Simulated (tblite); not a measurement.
# CH6NSbSiZn (SMILES [SbH2][N]1[CH2][Zn][SiH2]1): GFN2-xTB (ddPCM ε = 4.81)

Aim: the vertical singlet–triplet gap of CH6NSbSiZn at GFN2-xTB (ddPCM ε = 4.81), from 2 runs. The job is set up through a Python script.

Program for the calculation: tblite 0.8.0.

5 further runs of the same task are left out: 1 that didn't finish, 4 set aside as unsound or not needed.

### Step 1. Starting point

CH6NSbSiZn has 11 atoms, charge 0, and is taken as a singlet. As SMILES, `[SbH2][N]1[CH2][Zn][SiH2]1`. Geometry: a rough force-field guess. This is one conformer, not always the lowest.

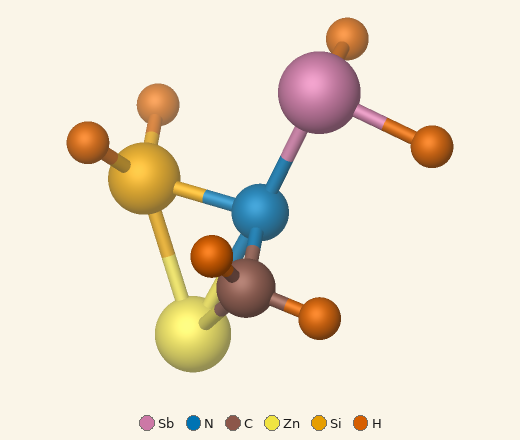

The structure, seen from a chosen angle (antimony pink, nitrogen blue, carbon brown, zinc yellow, silicon amber, hydrogen orange).

### Step 2. The response to a field at GFN2-xTB (ddPCM ε = 4.81)

xtb_job.py

```python
import json
import numpy as np
from tblite.interface import Calculator
from tblite.library import ffi

symbols = ["Sb", "N", "C", "Zn", "Si", "H", "H", "H", "H", "H", "H"]
numbers = np.array([51, 7, 6, 30, 14, 1, 1, 1, 1, 1, 1])
positions = np.array([  # bohr
    [0.773087, 3.224629, 1.024610],
    [-0.018519, -0.575989, 0.543296],
    [-2.773740, -0.958091, 0.144375],
    [-0.627767, -4.647970, -0.069731],
    [1.595496, -1.581134, -2.301308],
    [-0.545186, 3.285100, 4.091446],
    [3.820270, 2.727253, 2.099675],
    [-3.424373, 0.401189, -1.269329],
    [-3.714635, -0.689750, 2.072463],
    [0.726222, -0.059904, -4.393046],
    [4.312355, -1.232857, -1.903521],
])

def dipole(field):
    tb = Calculator("GFN2-xTB", numbers, positions, charge=0, uhf=0)
    tb.set("verbosity", 0)
    tb.set("accuracy", 0.01)
    tb.add("spin-polarization", 1.0)
    tb.add("ddX-solvation", 4.81, "pcm")
    tb.add("electric-field", ffi.new("double[3]", list(field)))
    return tb.singlepoint()

F = 0.002  # field step, atomic units
res = dipole([0.0, 0.0, 0.0])
alpha = np.array([(dipole(F * v).get('dipole') - dipole(-F * v).get('dipole')) / (2 * F) for v in np.eye(3)])
print(f"E = {res.get('energy'):.8f} Eh")
print("polarizability tensor (bohr^3)")
for row in alpha:
    print("".join(f"{v:12.4f}" for v in row))
w = np.linalg.eigvalsh((alpha + alpha.T) / 2)
print("principal values", np.round(w, 3), " isotropic %.3f" % w.mean())
out = {k: np.asarray(res.get(k)).tolist() for k in ("energy", "gradient", "charges", "dipole", "orbital-energies", "orbital-occupations")}
out.update(symbols=symbols, positions=(positions * 0.529177210903).tolist(), alpha=alpha.tolist())
json.dump(out, open("results.json", "w"))
```

The run is started by

```sh
python xtb_job.py
```

Log:

```text
E = -12.53763963 Eh
polarizability tensor (bohr^3)
    140.0591     10.2801    -22.4291
     10.2872    163.2377     19.8494
    -22.4298     19.8251    131.3991
principal values [104.679 157.255 172.762]  isotropic 144.899
```

Run time: 6.6 s. Hardware: 1 thread of AMD EPYC 9R14 (Zen 4), shared host.

### Step 3. The triplet at the same level

job.py

```python
import json
import numpy as np
from tblite.interface import Calculator
from tblite.library import ffi

symbols = ["Sb", "N", "C", "Zn", "Si", "H", "H", "H", "H", "H", "H"]
numbers = np.array([51, 7, 6, 30, 14, 1, 1, 1, 1, 1, 1])
positions = np.array([  # bohr
    [0.773087, 3.224629, 1.024610],
    [-0.018519, -0.575989, 0.543296],
    [-2.773740, -0.958091, 0.144375],
    [-0.627767, -4.647970, -0.069731],
    [1.595496, -1.581134, -2.301308],
    [-0.545186, 3.285100, 4.091446],
    [3.820270, 2.727253, 2.099675],
    [-3.424373, 0.401189, -1.269329],
    [-3.714635, -0.689750, 2.072463],
    [0.726222, -0.059904, -4.393046],
    [4.312355, -1.232857, -1.903521],
])

def dipole(field):
    tb = Calculator("GFN2-xTB", numbers, positions, charge=0, uhf=2)
    tb.set("verbosity", 0)
    tb.set("accuracy", 0.01)
    tb.add("spin-polarization", 1.0)
    tb.add("ddX-solvation", 4.81, "pcm")
    tb.add("electric-field", ffi.new("double[3]", list(field)))
    return tb.singlepoint()

F = 0.002  # field step, atomic units
wfn = dipole([0.0, 0.0, 0.0])
alpha = np.array([(dipole(F * v).get('dipole') - dipole(-F * v).get('dipole')) / (2 * F) for v in np.eye(3)])
print(f"E = {wfn.get('energy'):.8f} Eh")
print("polarizability tensor (bohr^3)")
for row in alpha:
    print("".join(f"{v:12.4f}" for v in row))
w = np.linalg.eigvalsh((alpha + alpha.T) / 2)
print("principal values", np.round(w, 3), " isotropic %.3f" % w.mean())
out = {k: np.asarray(wfn.get(k)).tolist() for k in ("energy", "gradient", "charges", "dipole", "orbital-energies", "orbital-occupations")}
out.update(symbols=symbols, positions=(positions * 0.529177210903).tolist(), alpha=alpha.tolist())
json.dump(out, open("results.json", "w"))
```

The run is started by

```sh
python job.py
```

Log:

```text
E = -12.48806992 Eh
polarizability tensor (bohr^3)
    155.3568      2.6424    -27.8097
      2.7537    182.0456     26.1525
    -27.8326     26.1024    135.5901
principal values [108.562 168.102 196.329]  isotropic 157.664
```

Wall time 6.9 s (1 thread of AMD EPYC 9R14 (Zen 4), shared host).

### Step 4. Outcome

Level: GFN2-xTB (ddPCM ε = 4.81).

| quantity | value |
| --- | --- |
| singlet: total energy | -12.53764 Eh |
| singlet: dipole moment | 3.34 D |
| singlet: HOMO energy | -8.79 eV |
| singlet: LUMO energy | -7.48 eV |
| singlet: HOMO–LUMO gap | 1.31 eV |
| singlet: largest force on an atom | 2.321 eV/Å |
| singlet: mean static polarisability | 144.9 bohr³ |
| triplet: total energy | -12.48807 Eh |
| triplet: dipole moment | 2.53 D |
| triplet: HOMO energy (as the program lists it) | -7.52 eV |
| triplet: LUMO energy (as the program lists it) | -6.07 eV |
| triplet: largest force on an atom | 2.589 eV/Å |
| triplet: mean static polarisability | 157.7 bohr³ |
| vertical energy of the triplet above the singlet | 1.349 eV |

**Reading.** At this shape the triplet lies 1.35 eV (130 kJ/mol) above the singlet. The largest force (singlet) is 2.32 eV/Å: the shape isn't a stationary point for this species at this level. Mulliken charges (triplet) run from -0.45 on N2 to +0.43 on Si5.
